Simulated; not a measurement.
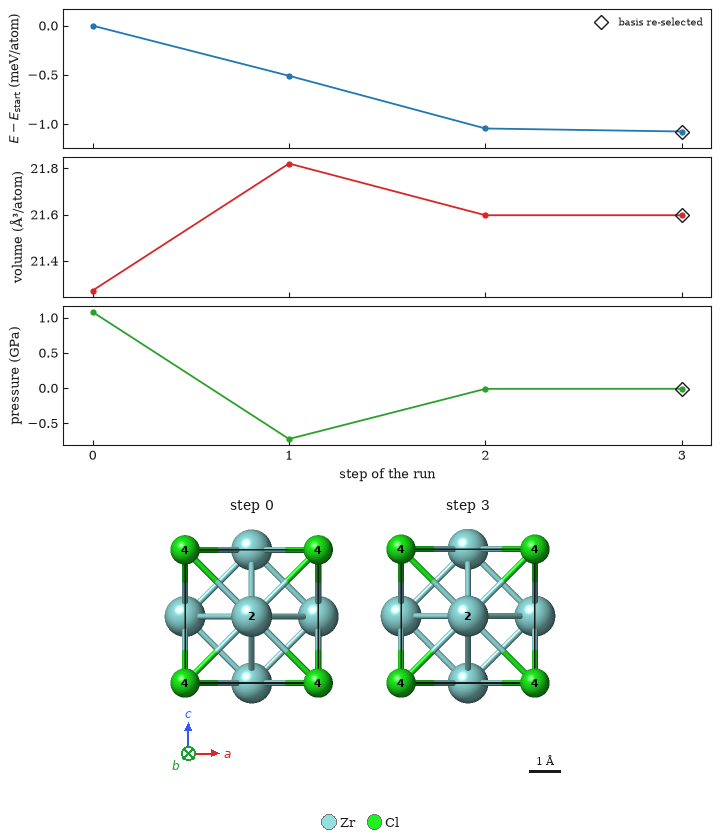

First and last geometry of a relaxation of a crystal of Zr3Cl (built on the Cu3Au (L1_2)_221 type), with the history of the run. The picture is a ball-and-stick view of the cell of the calculation, seen along the b axis.

These are results of an electronic-structure code, DFT PBE, scalar-relativistic, plane waves, PAW; settings changed, not measurements.

The input:
```yaml
crystal:
  lattice:
    - [4.3983283888, 0.0, 0.0]
    - [0.0, 4.3983283888, 0.0]
    - [0.0, 0.0, 4.3983283888]
  atoms:
    - { symbol: Zr, position: [0.0, 0.5, 0.5] }
    - { symbol: Zr, position: [0.5, 0.0, 0.5] }
    - { symbol: Zr, position: [0.5, 0.5, 0.0] }
    - { symbol: Cl, position: [0.0, 0.0, 0.0] }
basis:
  ecutwfc: 420
  precision: f64
kpoints:
  mp_grid: { grid: [10, 10, 10] }
hamiltonian:
  xc: pbe
scf:
  occupations: { method: gaussian, width: 0.1 }
  eigensolver: { kind: davidson }
  mixing: { algorithm: broyden, beta: 0.9 }
output:
  forces: true
  eigenvalues: true
  stress: true
relax:
  adjacent_minimum: "off"
  f_tol: 0.01
  max_steps: 80
  cell: { stress_tol: 0.05 }
```

Run as
```bash
dft run input.yaml --threads 1 --pin off --max-ram 2560MiB --backend cpu --events-out ev --progress --plain --runs-dir out
```

**Did the run converge, and what did it change?**

It converged. The atoms keep their places relative to the cell (all moves are under 0.005 Å). The drawn cell changes as follows: a = b = c 4.398 → 4.421 Å (+0.5 %); the volume changes by +1.5 %. Near-neighbour distances that change, for instance: Zr1–Zr2 3.110 → 3.126 Å, Zr1–Cl4 3.110 → 3.126 Å. The space group stays Pm-3m (No. 221). The energy falls by 1.1 meV per atom in 2 accepted moves (3 points after the start). All forces vanish by symmetry, so only the cell relaxes. The pressure goes from 1.08 to −0.01 GPa. At 1 point the geometry stayed and the basis and grid were re-selected for the new cell (energy shift of less than 0.05 meV per atom at most each time). Cost: 35 s on 1 thread of Arm Neoverse V1, on a shared host, peak memory 0.37 GiB.

| step | E − E(0), meV/atom | pressure, GPa | volume, Å³/atom | note |
| --- | --- | --- | --- | --- |
| 0 | 0.00 | 1.08 | 21.272 |  |
| 1 | -0.51 | -0.72 | 21.820 |  |
| 2 | -1.05 | -0.01 | 21.597 |  |
| 3 | -1.08 | -0.01 | 21.597 | same geometry, new basis |
